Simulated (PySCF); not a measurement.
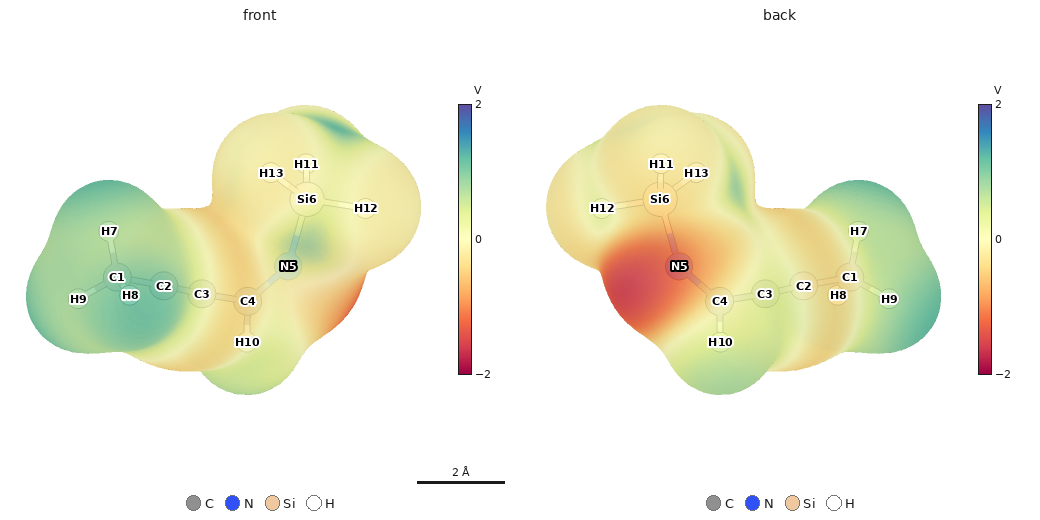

C4H7NSi (SMILES CC#C/C=N\[SiH3]). The electrostatic potential painted on the density surface at 0.002 e/bohr³, seen from the front and from behind; the colour scale runs from red (negative) to blue (positive).

Geometry: GFN2-xTB.

Level of theory: PySCF 2.14.0, PBE0/def2-SVPD, SCF density, gas phase.

```tsv
atom	x (Å)	y (Å)	z (Å)
C	2.7846	-0.3349	0.1964
C	1.5054	0.2647	-0.0928
C	0.4463	0.7819	-0.3448
C	-0.8194	1.3503	-0.6201
N	-1.9437	0.8289	-0.4035
Si	-2.4819	-0.6622	0.2507
H	2.7062	-1.4209	0.1563
H	3.1091	-0.0423	1.1950
H	3.5281	-0.0006	-0.5269
H	-0.7877	2.3487	-1.0672
H	-3.2532	-1.2411	-0.8483
H	-3.3230	-0.2454	1.3717
H	-1.4751	-1.6264	0.7160
```

Question: Which sites attract a positive test charge, and which a negative one?

Answer: A positive charge is drawn to the negative regions and a negative charge to the positive ones. The most negative region (about −1.6 V, or −37 kcal/mol for a unit charge) lies over N5, the most positive (about +1.2 V, or +28 kcal/mol for a unit charge) over Si6, H7, H8 and H9. N5 is a likely acceptor of a hydrogen bond.

Question: What dipole moment does the calculation give?

Answer: Its dipole moment is 3.14 D.

Cost: the TDDFT PBE0/def2-SVPD run behind this (13 atoms in its input) took 26 s of wall time on one thread of Arm Neoverse V2, with a peak memory of 0.72 GiB. The host was shared, so the time is rough.
